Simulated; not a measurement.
# AlGa2: further runs on a relaxed guess, part 2 of 3

The task, for AlGa2: see whether it has a gap, which orbitals make up the states near it and how charge is shared, tighten the relaxation, compute its phonons and get its elastic tensor.

DFT PBE, scalar-relativistic, plane waves, PAW. Earlier steps stand in the parts before.

## 5. Linear response at Γ

Contents of input.yaml:

```yaml
crystal:
  lattice:
    - [4.7639278994, 0.0, 0.0]
    - [-2.3819639497, 4.1256825827, 0.0]
    - [0.0, 0.0, 2.7816535578]
  atoms:
    - { symbol: Al, position: [0.0, 0.0, 0.0] }
    - { symbol: Ga, position: [0.3333333333, 0.6666666667, 0.5] }
    - { symbol: Ga, position: [0.6666666667, 0.3333333333, 0.5] }
basis:
  ecutwfc: 420
kpoints:
  mp_grid: { grid: [12, 12, 16] }
hamiltonian:
  xc: pbe
scf:
  occupations: { method: fermi_dirac, width: 0.15 }
output:
  eigenvalues: true
phonons:
  method: dfpt
  eigenvectors: true
```

On the command line:

```sh
$ dft run input.yaml --threads 1 --pin off --max-ram 2048MiB --backend cpu --events-out ev --progress --plain --runs-dir out
```

What it wrote (excerpt; [...] marks lines left out):

```text
Warning: RAYON_NUM_THREADS=1 ignored (pool sized by the plan → 1); use --threads N
zone centre: on kpoints.mp_grid the ground state, and the responses unless they are solved on pairs of k-points, stand on 387 of the mesh's 2304 k-points, reduced under 4 symmetry operations, with k and −k counted as one. Each operation leaves every solved displacement unchanged or reverses it
[...]
Pseudopotentials: kind: paw
[...]
  k mesh reduced under 4 symmetry operations, with k and −k counted as one. Each operation leaves every solved displacement unchanged or reverses it
  ASR residual: 4.204e-5 → 0.000e0 eV/Å²; symmetrization residual: 1.525e-6 eV/Å²
  ASR residual per site (eV/Å²): 4.20e-5 3.00e-5 3.00e-5
  Γ frequencies (cm⁻¹): 0.00 0.00 0.00 13.69 43.98 132.44 132.44 149.42 149.42
  non-analytic LO–TO correction: not included (Born effective charges unavailable; polar crystals: no LO–TO splitting at Γ)
```

It took 2.8 min on 1 thread of Arm Neoverse V2, shared host; peak memory 1.3 GiB.

Optical levels at the zone centre, without the three acoustic modes (i: imaginary):

```
cm⁻¹  modes
  14      1
  44      1
 132      2
 149      2
```

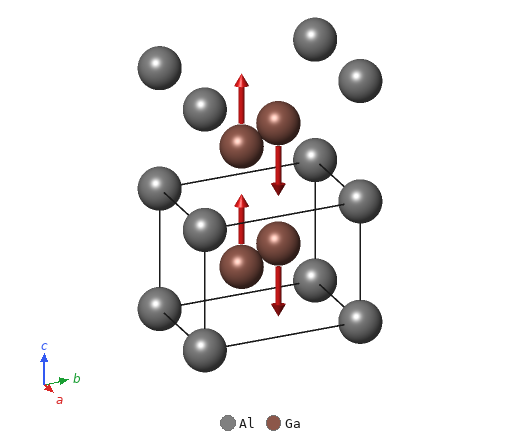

Displacements in the lowest optical mode (14 cm⁻¹), as red arrows in proportion to each atom's move.

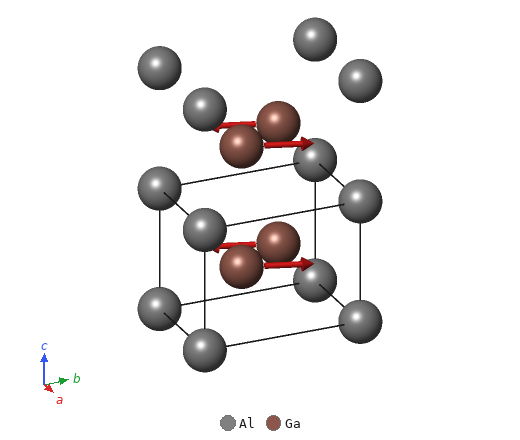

Displacements in the highest mode (149 cm⁻¹), as red arrows in proportion to each atom's move. It is one member of a degenerate level, so its direction within the level is arbitrary.

(Part 2 of 3 ends here.)
